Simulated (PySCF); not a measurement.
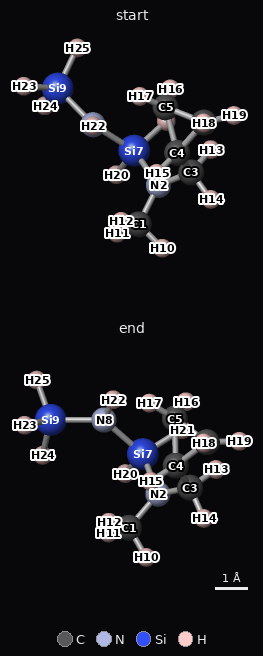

The structure of C5H16N2Si2 before (top) and after (bottom) a relaxation, at one scale.

The picture is a ball-and-stick view, seen from a free direction.

The start comes from GFN2-xTB. Its atoms were then displaced at random by about 0.01 Å.

Theory: PBE0-D3(BJ)/def2-SVP geometry optimisation, gas phase (PySCF). 

Q: What changed between the two?

A: After 17 geometry steps the energy has fallen by 31.8 kJ/mol. An H atom moves most after the best rigid fit: 1.51 Å. Largest moves by element: H 1.51 Å, N 0.71 Å, Si 0.63 Å, C 0.46 Å. Some distances before and after: H–Si 1.437 → 1.499 Å, H–Si 1.459 → 1.493 Å, C–H 1.075 → 1.108 Å, N–Si 1.708 → 1.736 Å. Bond angles that change, for instance: N–Si–H 105.3° → 111.8°, H–Si–H 111.1° → 106.7°, N–Si–N 113.1° → 117.3°. Among other motions, torsion angles change about N–Si by about 65°, N–Si by about 35°. Cost: 8.2 min on 1 thread of Arm Neoverse V1 (shared host).
